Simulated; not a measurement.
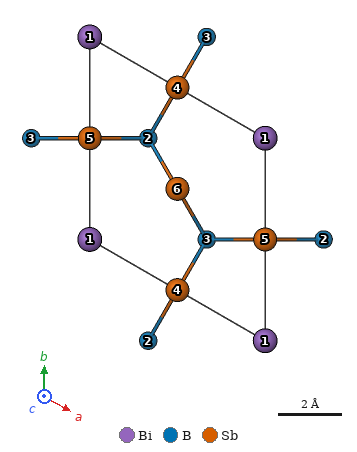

Solid BiB₂Sb₃ (built on the YB2Ru3-191 type type), before the relaxation. Style: ball-and-stick. Shown: the cell of the calculation, along the c axis.

The calculation used DFT, r2SCAN+rVV10, plane waves, PAW.

Input file:
```yaml
crystal:
  lattice:
    - [6.472642809, 2.7e-09, 0.0]
    - [-3.2363214068, 5.6054731008, 0.0]
    - [0.0, 0.0, 3.3401527658]
  atoms:
    - { symbol: Bi, position: [0.0, 0.0, 0.0] }
    - { symbol: B, position: [0.3333333333, 0.6666666667, 0.0] }
    - { symbol: B, position: [0.6666666667, 0.3333333333, 0.0] }
    - { symbol: Sb, position: [0.5, 0.0, 0.5] }
    - { symbol: Sb, position: [0.0, 0.5, 0.5] }
    - { symbol: Sb, position: [0.5, 0.5, 0.5] }
kpoints:
  mp_grid: { grid: [6, 6, 8] }
hamiltonian:
  xc: r2scan
  dispersion: rvv10
scf:
  occupations: { method: fermi_dirac, width: 0.03 }
relax:
  f_tol: 0.01
  cell: {}
  max_steps: 120
```

Run as
```bash
dft run input.yaml --threads 2 --pin off --max-ram 2211MiB --backend cpu --events-out ev --progress --plain --runs-dir out
```

**Where does the relaxation end?**

The energy falls by 3.7 meV per atom in 3 accepted moves (5 points after the start). All forces vanish by symmetry, so only the cell relaxes. Pressure: 0.80 GPa at the start and 0.00 GPa at the end. The line search rejected the trial step at point 1 of the run. At 1 point the geometry stayed and the basis and grid were re-selected for the new cell (energy shift of less than 0.05 meV per atom at most each time). The atoms keep their places relative to the cell (all moves are under 0.005 Å). The volume changes by +1.4 %, with a = b 6.473 → 6.549 Å (+1.2 %), c 3.340 → 3.307 Å (−1.0 %). Some distances before and after: Bi1–Bi1 3.340 → 3.307 Å, B2–Sb4 2.506 → 2.512 Å. The space group stays P6/mmm (No. 191). Cost: 76 s on 2 threads of Arm Neoverse V2 (shared host), peak memory 0.92 GiB.

Final geometry:

```
CELL_PARAMETERS angstrom
6.54863 0.00000 0.00000
-3.27431 5.67128 0.00000
0.00000 0.00000 3.30748
ATOMIC_POSITIONS crystal
Bi 0.00000 0.00000 0.00000
B 0.33333 0.66667 0.00000
B 0.66667 0.33333 0.00000
Sb 0.50000 0.00000 0.50000
Sb 0.00000 0.50000 0.50000
Sb 0.50000 0.50000 0.50000
```

After the run, drawn alike:

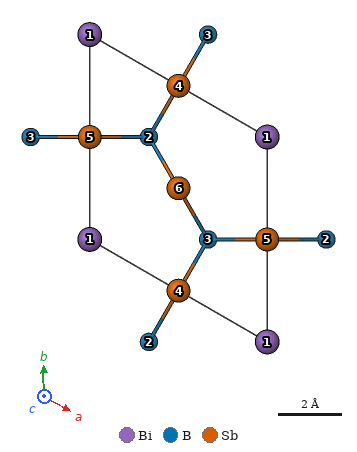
